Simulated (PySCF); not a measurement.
C7H5F2 (SMILES [C]#C[C@]1(F)CC=C1CF) (doublet)

Input file:

```
{"job": {"kind": "epr", "basis": "pcH-1"}, "charge": 0, "multiplicity": 2}
C      1.126449     2.567708    -1.407278
C      0.673577     1.753447    -0.656934
C      0.074597     0.902804     0.370268
F     -0.908096     1.586081     1.042154
C      1.090416     0.167604     1.293988
C      0.565800    -1.089046     0.649811
C     -0.323176    -0.470994    -0.132112
C     -1.334449    -0.848644    -1.146174
F     -1.281471    -2.190700    -1.418012
H      2.135201     0.405775     1.104483
H      0.864982     0.277353     2.353321
H      0.821240    -2.119994     0.802386
H     -1.156424    -0.313636    -2.088349
H     -2.349323    -0.628231    -0.789718
```

Launched as:

```sh
OMP_NUM_THREADS=1 python probes_run.py task.json out
```

Geometry: GFN2-xTB.

Level of theory: UKS B3LYP, pcH-1 on C F H, non-relativistic, mean-field spin-orbit, GIAO (PySCF).

Question: Predict the electron density, electron localisation function and spin density between the atoms.

Answer: C–F (1.37 Å): the density is about 2.1 e/Å³ at the midpoint, with its minimum of 1.7 e/Å³ about 0.5 Å from C; the ELF peaks at about 0.85 between the atoms (a shared but strongly polarised pair).
C–H (1.07 Å): ρ is about 2.1 e/Å³ halfway; the ELF climbs to about 1 towards the hydrogen, as it does in any bond to H (an ordinary covalent bond to hydrogen).
C–C (1.34 Å): ρ is about 2.3 e/Å³ halfway; the ELF peaks at about 0.90 between the atoms (a short, multiple covalent bond).
The unpaired spin (1 electron) lies mostly on C1 (about 1.0), in electrons by Hirshfeld's partition.

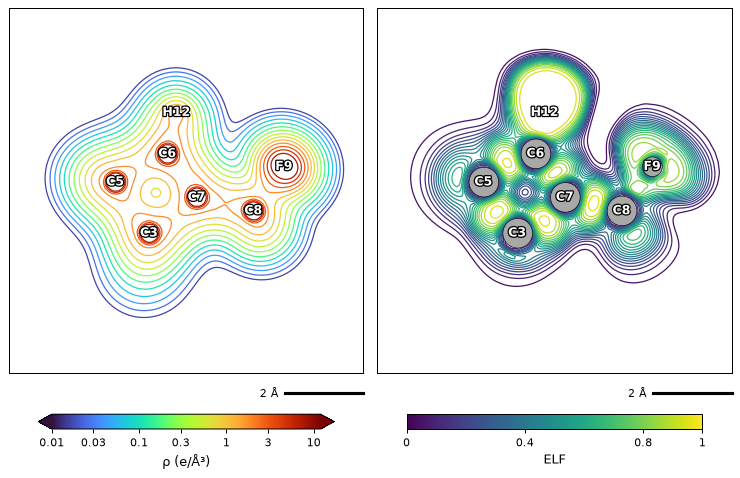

Computed electron density and electron localisation function on the plane of atoms C5, C6 and C7, in this order. Grey discs cover the atomic cores in the ELF map. 

Timing: the PySCF run behind this (14 atoms in its input) took 1.7 min of wall time on one thread of Arm Neoverse V1, with a peak memory of 0.98 GiB. The host was shared with other jobs, which can slow a run.
